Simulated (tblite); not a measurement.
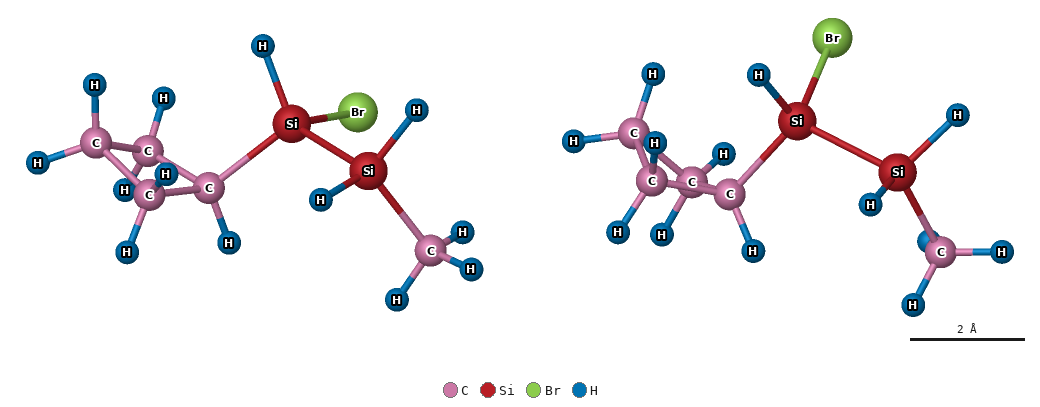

Two geometries of C5H13BrSi2, drawn at one scale. One is the start of a relaxation, the other its converged end. Style: ball-and-stick. Shown at a tilt.

Method: GFN2-xTB geometry optimisation, gas phase in tblite. 

### Which of the two is the end point?

The left one is the relaxed one. The largest move after the best rigid fit is that of the Br atom, 1.77 Å. Largest moves by element: Br 1.77 Å, H 1.60 Å, C 0.69 Å, Si 0.62 Å. Among the contacts that change: Si–Si 2.230 → 2.321 Å, C–Si 1.844 → 1.899 Å, C–C 1.497 → 1.542 Å, C–Si 1.868 → 1.897 Å. Bond angles that change, for instance: Si–Si–H 105.2° → 117.4°, Br–Si–C 114.0° → 104.2°, H–C–H 115.3° → 108.8°. Among other motions, torsion angles change about C–Si by about 60°, Si–Si by about 35°, C–Si by about 25°. Over 173 geometry steps the energy falls by 0.761 eV.

The GFN2-xTB geometry optimisation behind this (21 atoms in its input) took 3.4 s (wall time) on one thread of Arm Neoverse N1, with a peak memory of 0.18 GiB. The host was shared with other jobs.
